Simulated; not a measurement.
**Nudged elastic band of AlN$_{2}$H$_{7}$S**

System: AlN$_{2}$H$_{7}$S.
Method: UKS B3LYP-D4/6-31G*.

One setting was made poor on purpose. It belongs to a series of runs on one base structure; here: band between the two ends. Figures and captions count atoms from 1; the log counts them from 0 in places.

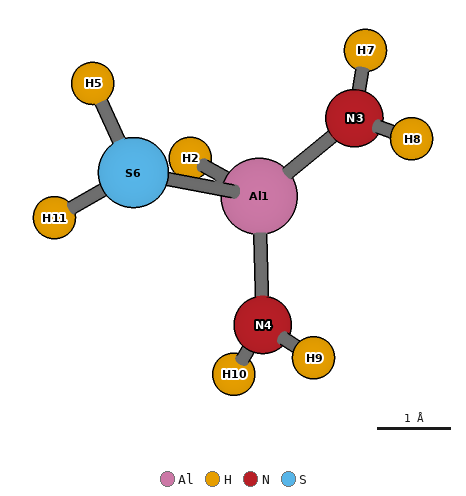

**Figure 1.** The structure as given in the input (ball-and-stick view, seen at a tilt; atoms are numbered from 1 in the order of the input). Sticks mark near contacts. Bond lengths as drawn: Al–H 1.59 Å, Al–N 1.80 Å, Al–S 2.69 Å, H–N 1.01 Å and H–S 1.35 Å.

The input:
```yaml
crystal:
  periodic: [false, false, false]
  atoms:
    - { symbol: Al, position_ang: [0.269769, -0.618378, -0.194211] }
    - { symbol: H, position_ang: [1.185968, -0.752958, -1.487013] }
    - { symbol: "N", position_ang: [1.046091, -0.703297, 1.42298] }
    - { symbol: "N", position_ang: [-1.507607, -0.875404, -0.370387] }
    - { symbol: H, position_ang: [1.069365, 2.662595, -0.517153] }
    - { symbol: S, position_ang: [-0.116058, 2.046027, -0.313104] }
    - { symbol: H, position_ang: [2.044037, -0.811579, 1.5521] }
    - { symbol: H, position_ang: [0.567744, -0.843721, 2.303612] }
    - { symbol: H, position_ang: [-2.145268, -1.001656, 0.406381] }
    - { symbol: H, position_ang: [-1.910779, -1.283004, -1.205299] }
    - { symbol: H, position_ang: [-0.503161, 2.181274, -1.597906] }
magnetization:
  spin_polarized: true
basis:
  gaussian: { orbitals: "6-31G*" }
hamiltonian:
  xc: b3lyp
  dispersion: d4
neb:
  order_check: false
  images: 5
  f_tol: 0.05
  max_iterations: 60
  initial_path: linear
  final_atoms:
    - { symbol: Al, position_ang: [-0.37242514, 0.09591557, 0.52732458] }
    - { symbol: H, position_ang: [2.16536302, 0.23028414, -2.26505974] }
    - { symbol: "N", position_ang: [0.78675381, -0.56089275, 1.6994906] }
    - { symbol: "N", position_ang: [-1.60446915, -0.91360212, -0.26257887] }
    - { symbol: H, position_ang: [1.86391047, 0.75424046, -1.82945099] }
    - { symbol: S, position_ang: [-0.25641183, 2.25606447, 0.08217541] }
    - { symbol: H, position_ang: [1.62938766, -0.08420602, 1.99422247] }
    - { symbol: H, position_ang: [0.69916128, -1.45060384, 2.17290457] }
    - { symbol: H, position_ang: [-1.58937116, -1.92533655, -0.28752451] }
    - { symbol: H, position_ang: [-2.43453292, -0.56285186, -0.7220096] }
    - { symbol: H, position_ang: [-0.88726502, 2.16088751, -1.10949394] }
```

Launched with:
```bash
dft run input.yaml --threads 2 --pin off --max-ram 3072MiB --backend cpu --events-out ev --progress --plain --runs-dir out
```

What the program printed:
```
Engine: dft, x86_64-unknown-linux-gnu
Functional definition: B3LYP
  parameter a0 = 0.2
  parameter ax = 0.72
  parameter ac = 0.81
  exchange = (1 - a0 - ax)*slater_x + ax*b88_x + a0*exact_x
  correlation = (1 - ac)*vwn_rpa_c + ac*lyp_c
902 factors; integrals over basis functions are off by at most 6.1e-4 eV
mean field evaluation 1: about -20514.5128 eV, gradient 5.8e1 eV
mean field evaluation 2: about -20458.6765 eV, gradient 1.1e2 eV
mean field evaluation 4: about -20527.9181 eV, gradient 5.7e0 eV
mean field evaluation 8: about -20528.1022 eV, gradient 5.3e-2 eV
mean field -20528.10223384 eV, -754.3938426461 hartree, gradient 2.0e-5 eV, S^2 0.000000; 0 other end points of the search recorded, 0 dependent functions left out
the calculation of the forces begins
reference -20528.10250836 eV, -754.3938527345 hartree; 25, 25 occupied and 57, 57 virtual orbitals, 902 factors
902 factors; integrals over basis functions are off by at most 8.9e-4 eV
mean field evaluation 16: about -20515.5147 eV, gradient 5.8e1 eV
mean field -20528.85331919 eV, -754.4214445237 hartree, gradient 9.9e-6 eV, S^2 0.000000; 0 other end points of the search recorded, 0 dependent functions left out
[... from here on the field's lines of each further geometry are left out, up to the last ...]
NEB iter   1: max|band force component| = 2.226e1 eV/Å  barrier→ = 7.8939 eV  barrier← = 8.6224 eV  Δτ_max = 0.2000 Å  (311 SCF iters)
NEB iter   2: max|band force component| = 3.387e0 eV/Å  barrier→ = 2.6084 eV  barrier← = 3.3369 eV  Δτ_max = 0.2000 Å  (166 SCF iters)
NEB iter   3: max|band force component| = 2.060e0 eV/Å  barrier→ = 1.6526 eV  barrier← = 2.3812 eV  Δτ_max = 0.1027 Å  (149 SCF iters)
NEB iter   4: max|band force component| = 2.050e0 eV/Å  barrier→ = 1.1661 eV  barrier← = 1.8946 eV  Δτ_max = 0.1001 Å  (143 SCF iters)
NEB iter   5: max|band force component| = 7.931e-1 eV/Å  barrier→ = 0.9651 eV  barrier← = 1.6936 eV  Δτ_max = 0.2000 Å  (142 SCF iters)
NEB iter   6: max|band force component| = 6.242e-1 eV/Å  barrier→ = 0.7185 eV  barrier← = 1.4470 eV  Δτ_max = 0.1993 Å  (143 SCF iters)
NEB iter   7: max|band force component| = 9.820e-1 eV/Å  barrier→ = 0.6498 eV  barrier← = 1.3783 eV  Δτ_max = 0.0993 Å  (142 SCF iters)
NEB iter   8: max|band force component| = 5.768e-1 eV/Å  barrier→ = 0.5581 eV  barrier← = 1.2867 eV  CI = image 3  Δτ_max = 0.1168 Å  (144 SCF iters)
NEB iter   9: max|band force component| = 7.707e-1 eV/Å  barrier→ = 0.5985 eV  barrier← = 1.3271 eV  CI = image 3  Δτ_max = 0.1059 Å  (144 SCF iters)
NEB iter  10: max|band force component| = 5.927e-1 eV/Å  barrier→ = 0.7050 eV  barrier← = 1.4335 eV  CI = image 3  Δτ_max = 0.2000 Å  (144 SCF iters)
NEB iter  11: max|band force component| = 6.938e-1 eV/Å  barrier→ = 0.7404 eV  barrier← = 1.4689 eV  CI = image 3  Δτ_max = 0.0893 Å  (139 SCF iters)
NEB iter  12: max|band force component| = 1.655e-1 eV/Å  barrier→ = 0.7210 eV  barrier← = 1.4495 eV  CI = image 3  Δτ_max = 0.0418 Å  (144 SCF iters)
NEB iter  13: max|band force component| = 1.079e-1 eV/Å  barrier→ = 0.7158 eV  barrier← = 1.4443 eV  CI = image 3  Δτ_max = 0.0336 Å  (133 SCF iters)
NEB iter  14: max|band force component| = 1.052e-1 eV/Å  barrier→ = 0.7114 eV  barrier← = 1.4399 eV  CI = image 3  Δτ_max = 0.0434 Å  (137 SCF iters)
NEB iter  15: max|band force component| = 4.835e-2 eV/Å  barrier→ = 0.7099 eV  barrier← = 1.4384 eV  CI = image 3  Δτ_max = 0.0207 Å  (131 SCF iters)
the calculation of the forces begins
reference -20528.80514402 eV, -754.4196741189 hartree; 25, 25 occupied and 57, 57 virtual orbitals, 902 factors
902 factors; integrals over basis functions are off by at most 4.5e-4 eV
mean field -20527.38221556 eV, -754.3673824625 hartree, gradient 2.5e-5 eV, S^2 0.000000; 1 other end points of the search recorded, 0 dependent functions left out
the calculation of the forces begins
reference -20527.38249101 eV, -754.3673925850 hartree; 25, 25 occupied and 57, 57 virtual orbitals, 902 factors
NEB iter  16: max|band force component| = 4.940e-2 eV/Å  barrier→ = 0.7087 eV  barrier← = 1.4372 eV  CI = image 3  Δτ_max = 0.0000 Å  (173 SCF iters)
```

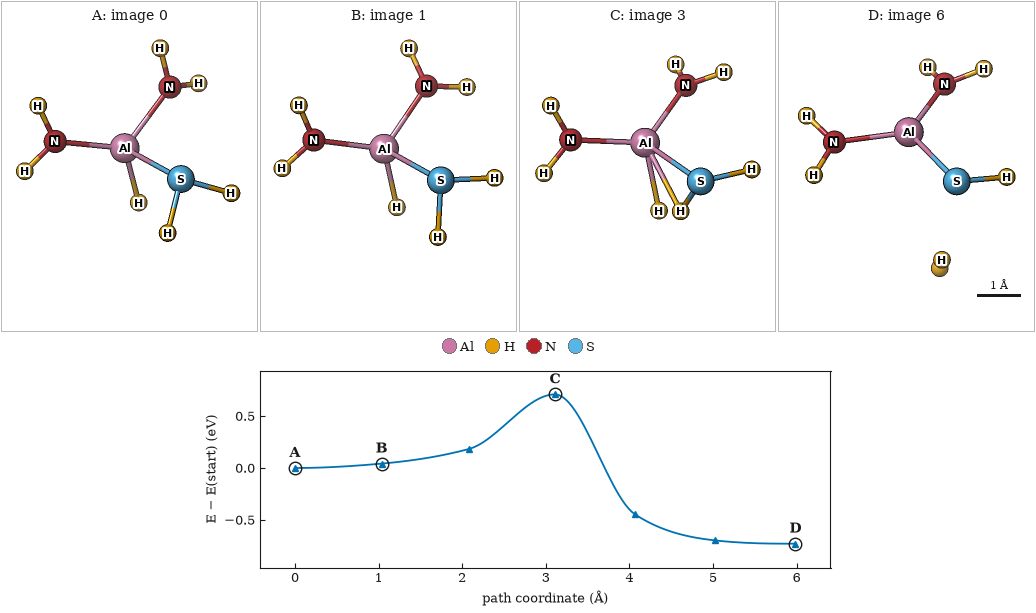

**Figure 2.** Images of the last band (counted from 0; ball-and-stick, seen at a tilt) above the energy along the path; the line is a cubic interpolation that uses the forces. The highest image is number 3, 0.709 eV above the start and 1.437 eV above the end (the climbing image); the end lies 0.729 eV below the start. The path is 5.99 Å long. The band converged in 16 iterations.

```
Total energy: -20527.73684202 eV, -754.3804147446 hartree
Atom 0 at     0.154154    -0.211386     0.080093 Å, force    -0.011591     0.014915     0.002923 eV/Å
Atom 1 at     1.470396    -0.008872    -1.001554 Å, force     0.011957    -0.004826     0.012907 eV/Å
Atom 2 at     0.883979    -0.483813     1.680525 Å, force    -0.015949     0.001134     0.049567 eV/Å
Atom 3 at    -1.351957    -0.987655    -0.476891 Å, force    -0.009008    -0.029050    -0.010346 eV/Å
Atom 4 at     1.045421     1.082791    -1.005466 Å, force     0.006447     0.009918    -0.030573 eV/Å
Atom 5 at    -0.036604     2.167519    -0.590238 Å, force    -0.022189    -0.018555     0.018615 eV/Å
Atom 6 at     1.869704    -0.415150     1.896830 Å, force     0.008016    -0.008028    -0.030998 eV/Å
Atom 7 at     0.338773    -0.553072     2.531271 Å, force     0.007857     0.003304    -0.010872 eV/Å
Atom 8 at    -1.502986    -1.988342    -0.435307 Å, force     0.002579     0.018753     0.000044 eV/Å
Atom 9 at    -2.111930    -0.538095    -0.969356 Å, force     0.012362     0.013457     0.005109 eV/Å
Atom 10 at    -0.758850     1.935974    -1.709907 Å, force     0.009519    -0.001022    -0.006376 eV/Å
Dipole moment:    -0.142750    -0.136183    -0.086537 e Å
this run last wrote the band of iteration 16 to [file]; this run last wrote the band within `neb.f_tol` of iteration 15 to [file]
```

The last band as extended XYZ (Å, eV, eV/Å):
```
11
Properties=species:S:1:pos:R:3:forces:R:3 image=0 energy=-20528.44522
Al    0.2698   -0.6184   -0.1942   -0.0070  -0.0030  -0.0042
H     1.1860   -0.7530   -1.4870   -0.0005   0.0012  -0.0028
N     1.0461   -0.7033    1.4230    0.0051   0.0023   0.0042
N    -1.5076   -0.8754   -0.3704   -0.0011   0.0023   0.0070
H     1.0694    2.6626   -0.5172   -0.0096  -0.0066   0.0031
S    -0.1161    2.0460   -0.3131    0.0104   0.0051  -0.0068
H     2.0440   -0.8116    1.5521   -0.0002   0.0006   0.0013
H     0.5677   -0.8437    2.3036   -0.0006   0.0002  -0.0022
H    -2.1453   -1.0017    0.4064   -0.0016  -0.0002  -0.0055
H    -1.9108   -1.2830   -1.2053    0.0043  -0.0012   0.0007
H    -0.5032    2.1813   -1.5979    0.0008  -0.0007   0.0053
11
Properties=species:S:1:pos:R:3:forces:R:3 image=1 energy=-20528.40294
Al    0.3021   -0.5623   -0.1179    0.0092  -0.0032  -0.0031
H     1.3611   -0.6089   -1.3079   -0.0026  -0.0143  -0.0117
N     0.9715   -0.6537    1.5439   -0.0073  -0.0011  -0.0055
N    -1.4532   -0.9207   -0.3391   -0.0015   0.0077  -0.0043
H     1.1077    2.4130   -0.9999    0.0026   0.0395   0.0147
S    -0.0570    2.1023   -0.3922   -0.0061  -0.0076   0.0022
H     1.9508   -0.8083    1.7457   -0.0001  -0.0088  -0.0024
H     0.4350   -0.6466    2.4019    0.0033   0.0021  -0.0013
H    -1.9390   -1.5892    0.2463   -0.0156   0.0207   0.0410
H    -1.9239   -0.8665   -1.2342    0.0109  -0.0367  -0.0282
H    -0.7550    2.1408   -1.5465    0.0071   0.0018  -0.0014
11
Properties=species:S:1:pos:R:3:forces:R:3 image=2 energy=-20528.26335
Al    0.2903   -0.4764   -0.0163    0.0457  -0.0291  -0.0278
H     1.4634   -0.4164   -1.1038    0.0125  -0.1000  -0.0111
N     0.9231   -0.5610    1.6544   -0.0202  -0.0107   0.0326
N    -1.4163   -0.9785   -0.3299   -0.0392  -0.0491   0.0261
H     1.0806    1.9115   -1.1735    0.0187   0.2029  -0.0336
S    -0.0781    2.1368   -0.5208   -0.0290  -0.0216   0.0040
H     1.9094   -0.5769    1.8817   -0.0016  -0.0256  -0.0022
H     0.3634   -0.6023    2.4967   -0.0061   0.0020  -0.0053
H    -1.6776   -1.9560   -0.2584   -0.0312   0.0147   0.0545
H    -2.0491   -0.5249   -0.9774    0.0506   0.0039  -0.0275
H    -0.8091    2.0439   -1.6527   -0.0002   0.0126  -0.0097
11
Properties=species:S:1:pos:R:3:forces:R:3 image=3 energy=-20527.73657
Al    0.1542   -0.2114    0.0801   -0.0116   0.0149   0.0029
H     1.4704   -0.0089   -1.0016    0.0120  -0.0048   0.0129
N     0.8840   -0.4838    1.6805   -0.0159   0.0011   0.0496
N    -1.3520   -0.9877   -0.4769   -0.0090  -0.0290  -0.0103
H     1.0454    1.0828   -1.0055    0.0064   0.0099  -0.0306
S    -0.0366    2.1675   -0.5902   -0.0222  -0.0186   0.0186
H     1.8697   -0.4152    1.8968    0.0080  -0.0080  -0.0310
H     0.3388   -0.5531    2.5313    0.0079   0.0033  -0.0109
H    -1.5030   -1.9883   -0.4353    0.0026   0.0188   0.0000
H    -2.1119   -0.5381   -0.9694    0.0124   0.0135   0.0051
H    -0.7589    1.9360   -1.7099    0.0095  -0.0010  -0.0064
11
Properties=species:S:1:pos:R:3:forces:R:3 image=4 energy=-20528.89285
Al   -0.1727    0.1140    0.2511   -0.2042   0.1838   0.1107
H     1.7354   -0.1005   -1.1096    0.1638  -0.0565  -0.0852
N     0.7916   -0.4225    1.6589   -0.0312   0.0282  -0.0364
N    -1.3643   -0.9608   -0.5088   -0.0106   0.0279  -0.0056
H     1.5020    0.6164   -1.1227    0.2718  -0.2632  -0.0661
S    -0.2637    2.2402   -0.4338   -0.1807   0.0877   0.1222
H     1.7624   -0.2144    1.8569   -0.0335   0.0937  -0.0674
H     0.3134   -0.6410    2.5259    0.0315  -0.0871  -0.0166
H    -1.4230   -1.9658   -0.4045    0.0457   0.0183   0.0282
H    -2.1478   -0.6094   -1.0438   -0.0361  -0.0433  -0.0379
H    -0.7330    1.9437   -1.6695   -0.0165   0.0104   0.0542
11
Properties=species:S:1:pos:R:3:forces:R:3 image=5 energy=-20529.14271
Al   -0.3676    0.2095    0.3442   -0.0274   0.0059   0.0153
H     2.1147   -0.3269   -1.3218    0.0434  -0.0175  -0.0267
N     0.6452   -0.2827    1.7181   -0.0105   0.0129   0.0040
N    -1.5030   -0.9133   -0.4356   -0.0110   0.0042   0.0080
H     1.9111    0.3889   -1.3163    0.0422  -0.0163  -0.0216
S    -0.2445    2.2909   -0.3868   -0.0059   0.0086   0.0101
H     1.5300    0.1411    1.9649   -0.0221   0.0392   0.0079
H     0.3674   -0.9526    2.4231    0.0108  -0.0396  -0.0138
H    -1.4718   -1.9202   -0.3379   -0.0024   0.0048   0.0035
H    -2.2758   -0.6372   -1.0270   -0.0126  -0.0104   0.0044
H    -0.7058    2.0025   -1.6250   -0.0046   0.0082   0.0088
11
Properties=species:S:1:pos:R:3:forces:R:3 image=6 energy=-20529.17375
Al   -0.4349    0.2432    0.4215   -0.0107  -0.0045  -0.0061
H     2.4943   -0.4631   -1.8538   -0.0158   0.0340   0.0139
N     0.4549   -0.2041    1.8903    0.0113   0.0063   0.0018
N    -1.6372   -0.8305   -0.3285    0.0058   0.0026   0.0026
H     2.1900    0.1685   -1.6017    0.0174  -0.0341  -0.0132
S    -0.0162    2.2254   -0.4581    0.0032  -0.0017   0.0051
H     1.2907    0.2656    2.2141   -0.0110  -0.0068  -0.0043
H     0.1996   -0.9499    2.5244    0.0004   0.0019  -0.0004
H    -1.7298   -1.8184   -0.1288    0.0018   0.0029   0.0008
H    -2.3448   -0.5374   -0.9891    0.0007   0.0015   0.0012
H    -0.4667    1.9006   -1.6904   -0.0030  -0.0022  -0.0013
```

Key numbers:

| quantity | value |
| --- | --- |
| outcome | converged |
| highest image above the start | 0.709 eV |
| highest image above the end | 1.437 eV |
| hardware | 2 threads of Intel Xeon (Granite Rapids), 16 GiB of memory available, shared host |
| wall time | 2.5 min (CPU time 4.7 min) |
| peak memory | 0.28 GiB |

Notes:

A deliberately poor setting: straight start. Whether the highest image is a saddle point, and of what order, was not checked.
